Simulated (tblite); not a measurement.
Run report: C₂H₈BNO₂, geometry relaxation (part 1 of 2)

- system: C₂H₈BNO₂
- method: GFN2-xTB geometry optimisation, gas phase (tblite 0.8.0)

It belongs to a series of runs on one base structure; here: H on C replaced by COOH.

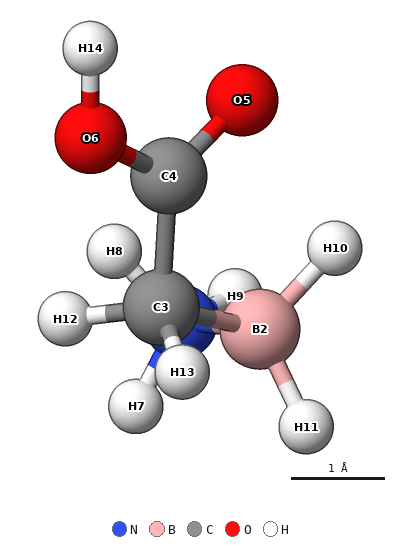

**Figure 1.** The structure as given in the input (ball-and-stick view, seen at an oblique angle; atoms are numbered from 1 in the order of the input).

Input file
```
{"job": {"kind": "relax", "xc": "GFN2-xTB", "basis": "xTB"}, "charge": 0, "multiplicity": 1}
N     -1.826300     0.225400     0.308000
B     -0.815700     0.609600    -0.784000
C      0.491900    -0.271700    -0.416900
C      1.471200     0.590800     0.306300
O      1.206800     1.801300     0.568400
O      2.669000     0.018700     0.716800
H     -2.243800    -0.687300     0.042500
H     -1.255200     0.118100     1.194100
H     -2.501800     0.992800     0.430300
H     -0.534600     1.764900    -0.718500
H     -1.186000     0.315800    -1.857800
H      0.221400    -1.072300     0.304700
H      0.903700    -0.672800    -1.339700
H      3.398600     0.546100     1.223700
```

The first line tells a small driver script what to run in tblite; the rest is the geometry in Å.

Launched with:
```bash
OMP_NUM_THREADS=1 python <driver script> task.json out
```

Output
```
step      E/eV     max force
  0    -561.07294    4.269
  1    -561.34513    4.905
  2    -561.54365    1.032
  3    -561.63145    1.005
  4    -561.79682    1.047
  5    -561.83851    0.574
  6    -561.86860    0.433
  7    -561.88375    0.444
  8    -561.89427    0.292
  9    -561.90182    0.234
 10    -561.91012    0.274
 11    -561.91817    0.370
 12    -561.92547    0.308
 13    -561.93227    0.208
 14    -561.94017    0.262
 15    -561.94922    0.319
 16    -561.95790    0.349
 17    -561.96478    0.256
 18    -561.97001    0.200
 19    -561.97479    0.214
 20    -561.97993    0.255
 21    -561.98530    0.288
 22    -561.99048    0.203
 23    -561.99507    0.184
 24    -561.99925    0.164
 25    -562.00327    0.143
 26    -562.00710    0.161
 27    -562.01119    0.178
 28    -562.01734    0.222
 29    -562.02982    0.311
 30    -562.05368    0.676
 31    -562.07735    0.803
 32    -562.07866    1.886
 33    -562.16311    0.666
 34    -562.21298    0.523
 35    -562.24899    0.722
 36    -562.27281    0.481
 37    -562.30192    0.421
 38    -562.32540    0.320
 39    -562.33608    0.405
 40    -562.34667    0.324
 41    -562.35583    0.285
 42    -562.36937    0.207
 43    -562.37519    0.170
 44    -562.37883    0.125
 45    -562.38136    0.129
 46    -562.38655    0.146
 47    -562.39415    0.218
 48    -562.40343    0.279
 49    -562.41176    0.234
 50    -562.41940    0.203
 51    -562.42553    0.147
 52    -562.43239    0.217
 53    -562.43766    0.179
 54    -562.44081    0.174
 55    -562.44385    0.156
 56    -562.44868    0.202
 57    -562.45464    0.172
 58    -562.45789    0.395
 59    -562.46238    0.153
 60    -562.46525    0.133
 61    -562.47056    0.134
 62    -562.47681    0.196
 63    -562.48331    0.237
 64    -562.48743    0.219
 65    -562.49092    0.178
 66    -562.49473    0.124
 67    -562.49698    0.225
 68    -562.50060    0.103
 69    -562.50197    0.080
 70    -562.50320    0.084
 71    -562.50410    0.079
 72    -562.50542    0.108
 73    -562.50647    0.092
 74    -562.50714    0.057
 75    -562.50754    0.044
 76    -562.50772    0.038
 77    -562.50790    0.043
 78    -562.50801    0.041
 79    -562.50812    0.041
 80    -562.50825    0.035
 81    -562.50836    0.025
 82    -562.50843    0.023
 83    -562.50850    0.028
 84    -562.50857    0.030
 85    -562.50863    0.024
 86    -562.50868    0.016
 87    -562.50872    0.013
 88    -562.50876    0.016
 89    -562.50880    0.016
 90    -562.50885    0.016
 91    -562.50888    0.018
 92    -562.50890    0.020
 93    -562.50893    0.020
 94    -562.50895    0.014
 95    -562.50898    0.012
 96    -562.50900    0.011
 97    -562.50901    0.008
```

Trajectory as extended XYZ (Å, eV, eV/Å), 16 of the 98 frames kept, from step=0 to step=97
```
14
Properties=species:S:1:pos:R:3:forces:R:3 step=0 energy=-561.07294
N    -1.8263    0.2254    0.3080   -0.7060  -0.4650   1.8580
B    -0.8157    0.6096   -0.7840    0.9350   0.7460  -1.1860
C     0.4919   -0.2717   -0.4169    0.4720  -0.2310   0.5920
C     1.4712    0.5908    0.3063    0.6200   3.9620   1.2980
O     1.2068    1.8013    0.5684    1.7710  -3.8810  -0.1610
O     2.6690    0.0187    0.7168   -0.0120   0.6280   0.1950
H    -2.2438   -0.6873    0.0425    0.0700   0.9350   0.4980
H    -1.2552    0.1181    1.1941   -1.0500   0.2000  -1.1430
H    -2.5018    0.9928    0.4303    0.1330  -0.7640  -0.0260
H    -0.5346    1.7649   -0.7185   -0.4990  -0.0800  -0.1280
H    -1.1860    0.3158   -1.8578   -0.5350  -0.1650  -0.3620
H     0.2214   -1.0723    0.3047    0.4660  -0.0830  -0.6570
H     0.9037   -0.6728   -1.3397    0.4440  -0.3170   0.4120
H     3.3986    0.5461    1.2237   -2.1100  -0.4840  -1.1900
14
Properties=species:S:1:pos:R:3:forces:R:3 step=6 energy=-561.86860
N    -1.8532    0.2348    0.3353   -0.1410  -0.0240   0.0440
B    -0.7651    0.6232   -0.8563   -0.3710   0.0280   0.1040
C     0.5446   -0.2348   -0.4028   -0.1200   0.0270  -0.1700
C     1.5221    0.6258    0.3364   -0.0010  -0.3380  -0.0410
O     1.3807    1.7736    0.6718    0.0720  -0.0900   0.0650
O     2.6465   -0.0467    0.6777    0.0200   0.1480  -0.0100
H    -2.2872   -0.6510    0.0970   -0.0200   0.0430   0.0620
H    -1.3168    0.1351    1.1935   -0.1160   0.1260  -0.0680
H    -2.5591    0.9560    0.4453    0.0350  -0.0430  -0.0440
H    -0.6022    1.7940   -0.7512   -0.0370  -0.0890  -0.1650
H    -1.2563    0.2901   -1.8923    0.0660  -0.0400   0.1270
H     0.3037   -1.0917    0.2403    0.0430   0.1500   0.0720
H     1.0197   -0.7077   -1.2597    0.3810   0.2030  -0.0280
H     3.2221    0.5789    1.1427    0.1870  -0.1010   0.0510
14
Properties=species:S:1:pos:R:3:forces:R:3 step=13 energy=-561.93227
N    -1.8935    0.2384    0.3437    0.1160   0.0410  -0.0600
B    -0.7933    0.6060   -0.8518   -0.0300   0.0320  -0.0820
C     0.5649   -0.2137   -0.4184   -0.1360   0.0180  -0.0440
C     1.5428    0.6089    0.3502   -0.1280   0.0670   0.0790
O     1.3961    1.7451    0.7212    0.1250   0.0310   0.1630
O     2.6746   -0.0706    0.6537   -0.0460   0.1260  -0.0300
H    -2.3212   -0.6578    0.1323    0.0190   0.0850   0.0890
H    -1.3563    0.1877    1.2028   -0.0720   0.0320   0.0150
H    -2.5976    0.9652    0.4238    0.0370  -0.0720  -0.0830
H    -0.6463    1.7818   -0.8107   -0.0240  -0.0430   0.0000
H    -1.2826    0.2451   -1.8760    0.0530  -0.1200   0.0680
H     0.3215   -1.0653    0.2261    0.0830  -0.1050  -0.1170
H     1.1316   -0.6227   -1.2574   -0.1420  -0.0270  -0.0320
H     3.2587    0.5313    1.1381    0.1460  -0.0660   0.0320
14
Properties=species:S:1:pos:R:3:forces:R:3 step=19 energy=-561.97479
N    -1.9043    0.2567    0.3431   -0.0180   0.0150   0.0430
B    -0.8136    0.5851   -0.8605    0.1280  -0.0230  -0.0090
C     0.5763   -0.1748   -0.4190   -0.0250  -0.0020   0.0310
C     1.5477    0.6269    0.3987   -0.0430   0.1070   0.0190
O     1.4108    1.7376    0.8467   -0.1010  -0.1570   0.0310
O     2.6907   -0.0644    0.6155    0.0970  -0.1890  -0.0280
H    -2.3382   -0.6473    0.2005    0.0640  -0.1050  -0.0230
H    -1.4117    0.2668    1.2282    0.0830   0.0750   0.0490
H    -2.6243    0.9680    0.3520   -0.0200   0.1060  -0.0470
H    -0.7001    1.7651   -0.8785   -0.0200  -0.0270  -0.0420
H    -1.2936    0.1308   -1.8530    0.0630   0.0020   0.0500
H     0.3663   -1.0863    0.1520    0.0360   0.0170   0.0190
H     1.1534   -0.5266   -1.2779   -0.0860   0.0800  -0.0410
H     3.3398    0.4419    1.1303   -0.1590   0.1010  -0.0530
14
Properties=species:S:1:pos:R:3:forces:R:3 step=26 energy=-562.00710
N    -1.9072    0.2888    0.3576    0.0280   0.0320   0.0070
B    -0.8139    0.5624   -0.8577   -0.1060  -0.0230   0.0570
C     0.5806   -0.1526   -0.4210    0.0700   0.0010   0.0030
C     1.5391    0.5994    0.4428    0.0520   0.0420   0.0330
O     1.3860    1.6510    1.0110   -0.1490  -0.0580   0.0210
O     2.7038   -0.0815    0.5622    0.0750   0.0130  -0.0100
H    -2.2974   -0.6440    0.2740    0.0430   0.0300   0.0370
H    -1.4401    0.3962    1.2516    0.0510   0.0710  -0.0190
H    -2.6382    0.9844    0.2664   -0.0310  -0.0400   0.0310
H    -0.7505    1.7386   -0.9681    0.0880   0.0400  -0.0030
H    -1.2691    0.0191   -1.8091   -0.0980  -0.0020  -0.1040
H     0.4286   -1.1063    0.0951   -0.0560  -0.0490  -0.1150
H     1.1405   -0.3935   -1.3266    0.0470  -0.0930   0.0380
H     3.3374    0.4175    1.0996   -0.0140   0.0330   0.0240
14
Properties=species:S:1:pos:R:3:forces:R:3 step=32 energy=-562.07866
N    -1.7747    0.4598    0.3822   -0.9570  -0.2980   0.3810
B    -0.8270    0.5148   -0.8877    0.5740   0.1780  -0.4800
C     0.6017   -0.2469   -0.5020   -0.4730   0.2320   0.1220
C     1.4522    0.4047    0.5362   -0.6130   0.7510   0.4090
O     0.9960    1.1684    1.3929    1.1290  -1.2190  -0.8920
O     2.7824    0.0868    0.4401   -1.1990   0.8170   0.6190
H    -1.9841   -0.5159    0.5431    0.2590  -0.3200   0.3110
H    -1.3384    0.8803    1.2019    0.2370  -0.0050  -0.1600
H    -2.6931    0.8743    0.2170    0.3160   0.3460  -0.0730
H    -0.6480    1.6716   -1.1137    0.0010  -0.0600  -0.1280
H    -1.3678   -0.0783   -1.7911    0.0750   0.1700   0.3040
H     0.4056   -1.2608   -0.1392    0.1240  -0.0220  -0.2040
H     1.1573   -0.2859   -1.4273    0.3700  -0.3790  -0.0670
H     3.2374    0.6066    1.1253    0.1560  -0.1920  -0.1410
14
Properties=species:S:1:pos:R:3:forces:R:3 step=39 energy=-562.33608
N    -1.7058    0.4906    0.4090    0.1350   0.0030   0.0260
B    -0.7797    0.5335   -0.9362    0.0350  -0.0340  -0.1260
C     0.5842   -0.3443   -0.5726   -0.1740   0.1040   0.1440
C     1.3170    0.3137    0.5479   -0.0590   0.1560   0.0520
O     0.7976    0.8646    1.5071    0.1170  -0.2940  -0.2520
O     2.6545    0.2937    0.4223   -0.0980   0.0600  -0.0650
H    -1.7449   -0.4730    0.7275   -0.0800   0.0810   0.0100
H    -1.1816    1.0428    1.0877    0.1670  -0.0930   0.1260
H    -2.6415    0.8638    0.2818    0.1130  -0.0050  -0.0650
H    -0.5130    1.6764   -1.1488   -0.0810  -0.0720   0.0180
H    -1.4285    0.0328   -1.7924    0.0480  -0.1000  -0.1220
H     0.3240   -1.3608   -0.2465   -0.0120   0.2020  -0.0480
H     1.2354   -0.4476   -1.4470   -0.0210   0.0480   0.3220
H     3.0816    0.7934    1.1381   -0.0870  -0.0550  -0.0210
14
Properties=species:S:1:pos:R:3:forces:R:3 step=45 energy=-562.38136
N    -1.6670    0.4937    0.4167   -0.0010   0.0080  -0.1030
B    -0.7869    0.5222   -0.9604    0.0260  -0.0130   0.0220
C     0.5673   -0.3277   -0.5702    0.0110   0.0060   0.0570
C     1.2855    0.3150    0.5512    0.0390   0.0120   0.0840
O     0.7774    0.7945    1.5488    0.0150  -0.0370   0.0810
O     2.6141    0.3456    0.3790    0.0630   0.0220  -0.0010
H    -1.7450   -0.4534    0.7724   -0.0560  -0.0390  -0.0960
H    -1.1222    1.0304    1.0956    0.1090  -0.0320   0.0080
H    -2.5856    0.8880    0.2606   -0.0330   0.0930   0.0720
H    -0.5432    1.6649   -1.1808   -0.0600   0.0140  -0.0350
H    -1.4158   -0.0083   -1.8155   -0.0360  -0.0460   0.0100
H     0.2927   -1.3371   -0.2560   -0.0240   0.0130   0.0030
H     1.2708   -0.4221   -1.3917   -0.0150  -0.0600  -0.1130
H     3.0572    0.7739    1.1281   -0.0390   0.0580   0.0110
14
Properties=species:S:1:pos:R:3:forces:R:3 step=52 energy=-562.43239
N    -1.6348    0.4820    0.3920   -0.0200   0.0030   0.0530
B    -0.7840    0.5330   -0.9906   -0.0370   0.0290   0.1230
C     0.5578   -0.3321   -0.5522    0.1460  -0.0100  -0.0490
C     1.2906    0.3152    0.5565   -0.0930  -0.0550  -0.1880
O     0.7811    0.7449    1.5808   -0.1240  -0.0120   0.0950
O     2.6083    0.4316    0.3718   -0.0050   0.0330   0.0190
H    -1.8332   -0.4848    0.6341   -0.1210   0.1000  -0.0330
H    -0.9507    0.8435    1.0769   -0.0840  -0.0420   0.0500
H    -2.4886    1.0303    0.3716    0.0990  -0.0150   0.0320
H    -0.5803    1.6848   -1.2013    0.0880  -0.0320  -0.0780
H    -1.4014   -0.0178   -1.8407   -0.0020  -0.0160  -0.0270
H     0.1997   -1.2953   -0.1937   -0.0160  -0.1180   0.0650
H     1.2429   -0.5325   -1.3714    0.0500   0.0900  -0.0160
H     2.9919    0.8767    1.1440    0.1190   0.0460  -0.0470
```

Run time: the GFN2-xTB geometry optimisation behind this (14 atoms in its input) took 0.68 s of wall time on one thread of Arm Neoverse N1, with a peak memory of 0.18 GiB. The host was shared, so the time is rough.
